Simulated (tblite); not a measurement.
## C5H9AlCl3N: geometry relaxation

System: C5H9AlCl3N.
Method: GFN2-xTB geometry optimisation, gas phase (tblite 0.8.0).

It belongs to a series of runs on one base structure; here: H on C replaced by CHCl2.

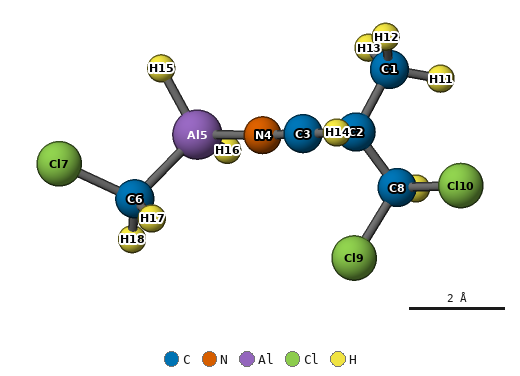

Fig. 1: The structure as given in the input (ball-and-stick view, seen at a tilt; atoms are numbered from 1 in the order of the input). Sticks mark near contacts.

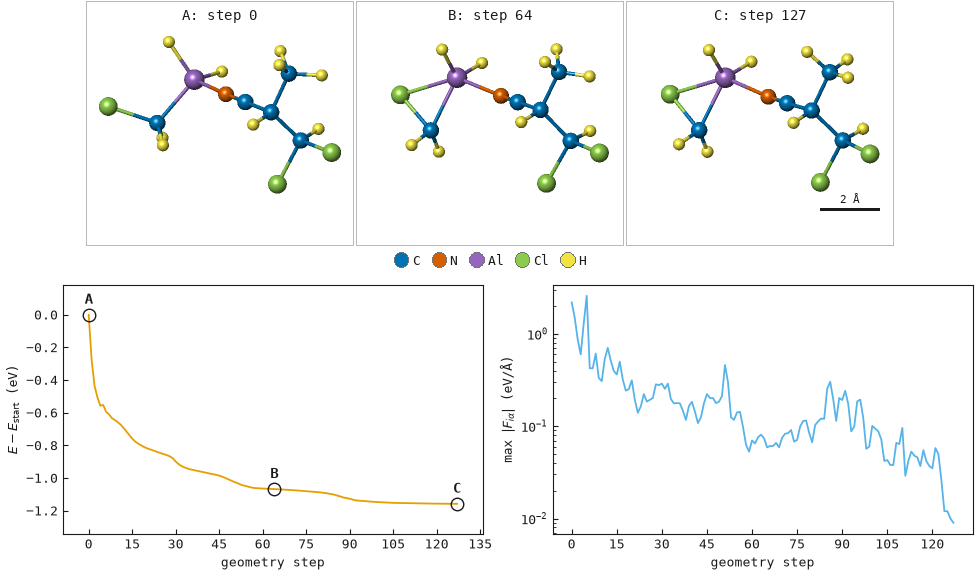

Fig. 2: Frames of the relaxation (ball-and-stick view, seen at a tilt) above the curves, on which the letters mark them (steps are counted from 0).

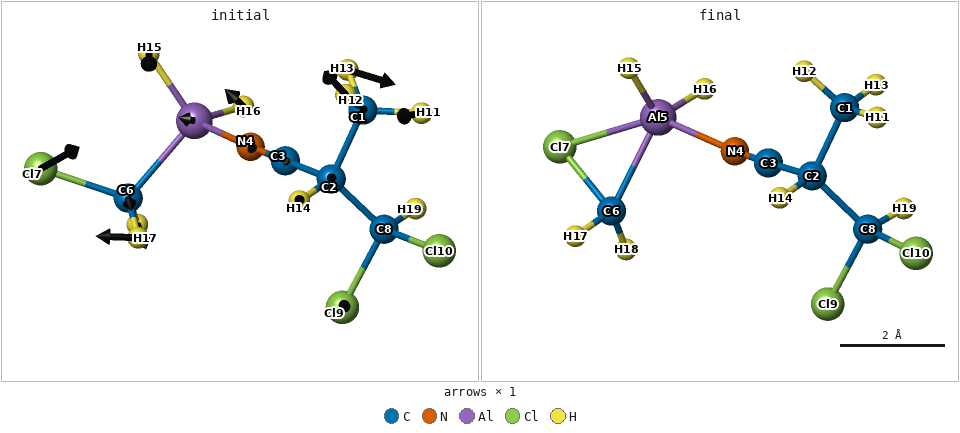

Fig. 3: Before (left) and after (right) the relaxation, at one scale (ball-and-stick view, seen at a tilt). The black arrows give the displacements, at true length. The atom that moves furthest after the best rigid fit is Cl7 (1.21 Å). Largest moves by element: Cl 1.21 Å, H 1.05 Å, Al 0.34 Å, C 0.32 Å, N 0.19 Å. Among the contacts that change: Al5–Cl7 3.113 → 2.288 Å, N4–Al5 1.870 → 2.002 Å, C2–C3 1.495 → 1.440 Å, C1–H11 1.137 → 1.086 Å. New bonds form: Al5–Cl7 (3.11 → 2.29 Å). Among the angles that change: Al5–C6–Cl7 110.9° → 72.5°, Al5–C6–H17 107.0° → 127.0°, N4–Al5–H15 112.0° → 92.8°. The energy falls by 1.158 eV in 127 geometry steps. Largest force component: 2.2 eV/Å at the start, 0.009 eV/Å at the end. (Atoms are counted from 1 in the order of the input.)

The input and output of the run follow.

## Input file
```
{"job": {"kind": "relax", "xc": "GFN2-xTB", "basis": "xTB"}, "charge": 0, "multiplicity": 1}
C     -2.471500    -0.902900     0.971500
C     -1.764400     0.362900     0.487300
C     -0.352400    -0.059000     0.235400
N      0.733200    -0.391100     0.023500
Al     2.481500    -0.981400    -0.278600
C      3.641200     0.633600    -0.363900
Cl     4.927500     0.560100     0.875200
C     -2.323600     0.882200    -0.792800
Cl    -1.429800     2.344900    -1.284200
Cl    -4.013400     1.382200    -0.496900
H     -3.337400    -1.146400     0.276100
H     -2.805700    -0.821800     2.019500
H     -1.780500    -1.748200     0.876700
H     -1.781000     1.136400     1.288500
H      3.028400    -1.880200     0.931700
H      2.481700    -1.812100    -1.635200
H      2.991400     1.512600    -0.159600
H      4.060900     0.802500    -1.373100
H     -2.296000     0.134700    -1.608700
```

The first line tells a small driver script what to run in tblite; the rest is the geometry in Å.

Launch command:
```bash
OMP_NUM_THREADS=1 python <driver script> task.json out
```

## What the program printed
```
step      E/eV     max force
  0    -894.68498    2.859
  1    -894.95904    1.946
  2    -895.11871    0.894
  3    -895.19068    0.708
  4    -895.24206    1.408
  5    -895.23764    2.740
  6    -895.27966    0.431
  7    -895.29491    0.501
  8    -895.31842    0.677
  9    -895.32937    0.374
 10    -895.34294    0.325
 11    -895.35775    0.575
 12    -895.37789    0.752
 13    -895.39973    0.541
 14    -895.42234    0.500
 15    -895.44354    0.397
 16    -895.46112    0.539
 17    -895.47374    0.346
 18    -895.48438    0.289
 19    -895.49421    0.283
 20    -895.50240    0.361
 21    -895.50897    0.252
 22    -895.51491    0.200
 23    -895.52125    0.182
 24    -895.52776    0.226
 25    -895.53377    0.200
 26    -895.53929    0.226
 27    -895.54518    0.240
 28    -895.55264    0.288
 29    -895.56408    0.288
 30    -895.58400    0.328
 31    -895.59965    0.302
 32    -895.61180    0.349
 33    -895.62013    0.264
 34    -895.62658    0.188
 35    -895.63196    0.212
 36    -895.63590    0.211
 37    -895.63952    0.155
 38    -895.64307    0.128
 39    -895.64672    0.178
 40    -895.65076    0.229
 41    -895.65492    0.179
 42    -895.65852    0.125
 43    -895.66200    0.168
 44    -895.66579    0.202
 45    -895.67048    0.263
 46    -895.67659    0.244
 47    -895.68405    0.275
 48    -895.69187    0.249
 49    -895.69991    0.209
 50    -895.70758    0.228
 51    -895.71427    0.491
 52    -895.72174    0.330
 53    -895.72947    0.160
 54    -895.73324    0.149
 55    -895.73813    0.190
 56    -895.74278    0.225
 57    -895.74598    0.136
 58    -895.74749    0.082
 59    -895.74842    0.074
 60    -895.74945    0.084
 61    -895.75053    0.083
 62    -895.75148    0.084
 63    -895.75222    0.082
 64    -895.75287    0.079
 65    -895.75360    0.072
 66    -895.75454    0.061
 67    -895.75558    0.074
 68    -895.75654    0.081
 69    -895.75754    0.079
 70    -895.75868    0.086
 71    -895.76005    0.093
 72    -895.76151    0.097
 73    -895.76292    0.100
 74    -895.76429    0.086
 75    -895.76581    0.095
 76    -895.76755    0.101
 77    -895.76930    0.114
 78    -895.77049    0.132
 79    -895.77179    0.099
 80    -895.77306    0.078
 81    -895.77640    0.114
 82    -895.77790    0.120
 83    -895.78131    0.128
 84    -895.78475    0.145
 85    -895.78838    0.280
 86    -895.79382    0.306
 87    -895.79980    0.222
 88    -895.80505    0.158
 89    -895.80808    0.218
 90    -895.81212    0.223
 91    -895.81708    0.276
 92    -895.82162    0.194
 93    -895.82355    0.093
 94    -895.82471    0.104
 95    -895.82597    0.198
 96    -895.82751    0.207
 97    -895.82926    0.130
 98    -895.83068    0.060
 99    -895.83171    0.067
100    -895.83278    0.111
101    -895.83401    0.100
102    -895.83532    0.099
103    -895.83630    0.078
104    -895.83691    0.055
105    -895.83726    0.059
106    -895.83763    0.049
107    -895.83837    0.049
108    -895.83899    0.066
109    -895.83938    0.067
110    -895.83957    0.097
111    -895.83977    0.030
112    -895.83996    0.045
113    -895.84012    0.055
114    -895.84031    0.050
115    -895.84053    0.049
116    -895.84083    0.052
117    -895.84116    0.069
118    -895.84149    0.053
119    -895.84180    0.038
120    -895.84207    0.039
121    -895.84237    0.062
122    -895.84266    0.054
123    -895.84288    0.028
124    -895.84300    0.018
125    -895.84305    0.013
126    -895.84308    0.011
127    -895.84311    0.009
```

## Trajectory as extended XYZ (Å, eV, eV/Å), 6 of the 128 frames kept, from step=0 to step=127
```
19
Properties=species:S:1:pos:R:3:forces:R:3 step=0 energy=-894.68498
C    -2.4715   -0.9029    0.9715   -0.9540  -0.9440  -0.5040
C    -1.7644    0.3629    0.4873    1.9710  -0.7100   0.9070
C    -0.3524   -0.0590    0.2354   -0.8680   0.7510   0.2590
N     0.7332   -0.3911    0.0235   -1.2800   0.3250   0.1640
Al    2.4815   -0.9814   -0.2786    2.1960  -1.8300   0.0040
C     3.6412    0.6336   -0.3639   -0.8170   0.6860  -0.3850
Cl    4.9275    0.5601    0.8752   -0.2550   0.0560  -0.3670
C    -2.3236    0.8822   -0.7928   -0.5070   0.5200  -0.7530
Cl   -1.4298    2.3449   -1.2842    0.1940  -0.0160  -0.2120
Cl   -4.0134    1.3822   -0.4969   -0.1030  -0.1500  -0.1280
H    -3.3374   -1.1464    0.2761    0.8530   0.3800   1.0960
H    -2.8057   -0.8218    2.0195    0.0620  -0.0630  -0.6960
H    -1.7805   -1.7482    0.8767   -0.2490   0.0390   0.2510
H    -1.7810    1.1364    1.2885    0.1320  -0.2620  -0.5540
H     3.0284   -1.8802    0.9317   -0.6800   0.2180  -0.0860
H     2.4817   -1.8121   -1.6352   -0.5140   0.3330   0.1770
H     2.9914    1.5126   -0.1596    0.6390   0.2430   0.0700
H     4.0609    0.8025   -1.3731    0.2390   0.0530   0.4910
H    -2.2960    0.1347   -1.6087   -0.0590   0.3710   0.2670
19
Properties=species:S:1:pos:R:3:forces:R:3 step=25 energy=-895.53377
C    -2.4550   -0.9578    0.9625    0.0190  -0.0510  -0.0090
C    -1.6772    0.2809    0.4654   -0.0560  -0.0390   0.1440
C    -0.3028   -0.0681    0.2394    0.1340  -0.0360  -0.0140
N     0.7912   -0.3783    0.0949   -0.1330   0.0290  -0.0200
Al    2.6542   -1.0171   -0.1969    0.0570   0.0360   0.1160
C     3.4500    0.8371   -0.5395    0.0600   0.0490   0.0230
Cl    4.5702    0.1106    0.6965    0.0820   0.0380  -0.1090
C    -2.2833    0.8867   -0.8044    0.0440  -0.0610  -0.0030
Cl   -1.3269    2.2999   -1.3086    0.0530   0.0810  -0.0520
Cl   -3.9558    1.3695   -0.4804   -0.1150   0.0740  -0.0160
H    -3.3351   -1.1292    0.3489    0.0070   0.0570   0.0080
H    -2.7768   -0.8225    1.9922    0.0480  -0.0130  -0.0690
H    -1.8303   -1.8456    0.9052    0.0060  -0.0170   0.0410
H    -1.6754    1.0650    1.2289   -0.0380   0.0430   0.1060
H     2.7126   -1.8670    1.1172   -0.1850  -0.0550  -0.0510
H     2.4672   -1.7696   -1.5376    0.0880  -0.0690   0.0000
H     3.1697    1.8200   -0.1524   -0.0130   0.0080   0.0640
H     4.0855    1.0199   -1.4102   -0.0510  -0.0090  -0.0590
H    -2.2917    0.1748   -1.6283   -0.0070  -0.0670  -0.1020
19
Properties=species:S:1:pos:R:3:forces:R:3 step=51 energy=-895.71427
C    -2.4341   -0.9784    0.9663    0.0170   0.0820  -0.0960
C    -1.6719    0.2765    0.4720   -0.0300  -0.0850   0.0530
C    -0.3081   -0.0628    0.1285   -0.4600   0.1260   0.1150
N     0.7265   -0.3766   -0.2488    0.2270  -0.1330   0.0120
Al    2.6468   -0.9769   -0.0992   -0.0430   0.1260  -0.0970
C     3.3982    0.8952   -0.4136   -0.0530  -0.0760  -0.0570
Cl    4.7557   -0.1758    0.1543    0.1850   0.0090   0.0140
C    -2.2989    0.8826   -0.8062    0.1700  -0.2170   0.1660
Cl   -1.3024    2.2582   -1.3343    0.0290   0.1190  -0.0770
Cl   -3.9600    1.4110   -0.5197   -0.0810   0.0350   0.0860
H    -3.3706   -1.0437    0.4184   -0.0170  -0.1130   0.0650
H    -2.6671   -0.9095    2.0295    0.1300   0.0200  -0.1780
H    -1.8557   -1.8860    0.7920   -0.0730   0.1180   0.0030
H    -1.6851    1.0414    1.2588    0.1330  -0.0170  -0.1180
H     2.4590   -1.5459    1.3295   -0.0980  -0.0480   0.1490
H     2.7518   -1.9397   -1.3128   -0.0280   0.0030   0.0010
H     3.4299    1.7892    0.2091    0.0040   0.0040   0.1030
H     3.6944    1.2023   -1.4178   -0.0150   0.0470  -0.0860
H    -2.3180    0.1480   -1.6135    0.0020  -0.0010  -0.0580
19
Properties=species:S:1:pos:R:3:forces:R:3 step=76 energy=-895.76755
C    -2.4057   -0.9802    0.9144   -0.0200   0.0260  -0.0180
C    -1.6752    0.2693    0.3865    0.0390   0.0160   0.0170
C    -0.3189   -0.0852    0.0583    0.0810  -0.0010  -0.0130
N     0.7418   -0.4278   -0.2115   -0.0500   0.0090   0.0040
Al    2.6717   -0.9793   -0.0330   -0.0270   0.0320  -0.0290
C     3.4108    0.8880   -0.3751    0.0000  -0.0470  -0.0090
Cl    4.8301   -0.2302   -0.1081    0.0190   0.0130   0.0010
C    -2.3572    0.8849   -0.8439    0.0640  -0.0230  -0.0180
Cl   -1.3840    2.2616   -1.4379   -0.0120  -0.0310  -0.0160
Cl   -3.9805    1.4502   -0.4059   -0.0290   0.0110  -0.0180
H    -3.4360   -0.9743    0.5735   -0.0590   0.0340   0.0560
H    -2.3946   -0.9750    2.0001    0.0090  -0.0990  -0.0190
H    -1.9352   -1.8938    0.5592    0.0210   0.0320   0.0010
H    -1.6447    1.0452    1.1593    0.0240   0.0000   0.0440
H     2.5185   -1.3527    1.4734   -0.0280  -0.0300   0.0370
H     2.7062   -2.0874   -1.1233   -0.0300   0.0430   0.0080
H     3.5033    1.6511    0.4006   -0.0040   0.0410   0.0040
H     3.5981    1.3769   -1.3336    0.0050  -0.0120  -0.0060
H    -2.4581    0.1678   -1.6603   -0.0030  -0.0130  -0.0240
19
Properties=species:S:1:pos:R:3:forces:R:3 step=102 energy=-895.83532
C    -2.3973   -0.9859    0.8890    0.0380   0.0080   0.0300
C    -1.6859    0.2833    0.4012   -0.0100  -0.0170  -0.0040
C    -0.3146   -0.0380    0.1139   -0.0270  -0.0080   0.0030
N     0.7526   -0.3598   -0.1477    0.0510   0.0000  -0.0140
Al    2.6463   -0.9365    0.0270    0.0170  -0.0050   0.0010
C     3.4232    0.9076   -0.3366    0.0350  -0.0470   0.0090
Cl    4.8218   -0.2387   -0.0656   -0.0060  -0.0120   0.0130
C    -2.3395    0.8386   -0.8719   -0.0400   0.0120   0.0090
Cl   -1.3270    2.1252   -1.5861   -0.0120   0.0120   0.0340
Cl   -3.9438    1.4831   -0.4739   -0.0260   0.0140  -0.0320
H    -3.4479   -0.7707    1.0529   -0.0520  -0.0010  -0.0010
H    -1.9560   -1.3214    1.8236    0.0080  -0.0070  -0.0080
H    -2.3015   -1.7823    0.1546   -0.0280   0.0150   0.0120
H    -1.7113    1.0529    1.1827    0.0130  -0.0100  -0.0410
H     2.4806   -1.3457    1.5233    0.0110  -0.0200   0.0260
H     2.5995   -2.0068   -1.0997    0.0280   0.0090   0.0020
H     3.5779    1.7231    0.3714   -0.0100   0.0200   0.0400
H     3.5812    1.3174   -1.3344    0.0140   0.0420  -0.0880
H    -2.4683    0.0638   -1.6311   -0.0030  -0.0030   0.0080
19
Properties=species:S:1:pos:R:3:forces:R:3 step=127 energy=-895.84311
C    -2.4308   -0.9775    0.9047    0.0090  -0.0010  -0.0020
C    -1.6953    0.2658    0.3887    0.0010   0.0020  -0.0050
C    -0.3260   -0.0690    0.0935    0.0000   0.0030   0.0000
N     0.7517   -0.3698   -0.1533   -0.0070   0.0010  -0.0050
Al    2.6670   -0.9260    0.0221    0.0000  -0.0030   0.0040
C     3.4635    0.9068   -0.3551   -0.0040   0.0000   0.0050
Cl    4.8482   -0.2355   -0.0118   -0.0010  -0.0010   0.0000
C    -2.3561    0.8324   -0.8765    0.0030   0.0020   0.0030
Cl   -1.3689    2.1670   -1.5367   -0.0020  -0.0030   0.0060
Cl   -3.9833    1.4276   -0.4939   -0.0030  -0.0010   0.0000
H    -3.4603   -0.7188    1.1364    0.0070  -0.0030   0.0010
H    -1.9466   -1.3478    1.8042    0.0020  -0.0020   0.0000
H    -2.4228   -1.7657    0.1559    0.0010   0.0080   0.0040
H    -1.6911    1.0439    1.1623   -0.0020  -0.0030  -0.0080
H     2.4882   -1.3466    1.5169   -0.0060   0.0020   0.0020
H     2.6595   -1.9892   -1.1097   -0.0020  -0.0070  -0.0030
H     3.5871    1.7289    0.3538   -0.0080   0.0020  -0.0040
H     3.6602    1.3087   -1.3520    0.0080   0.0020   0.0000
H    -2.4539    0.0741   -1.6568    0.0040   0.0030   0.0040
```

## Results in brief

```tsv
quantity	value
outcome	converged
total energy	−895.8431 eV
hardware	1 CPU thread, shared host
wall time	3.1 s
peak memory	0.18 GiB
```

Hardware: one thread of Arm Neoverse N1. The machine was shared with other jobs.
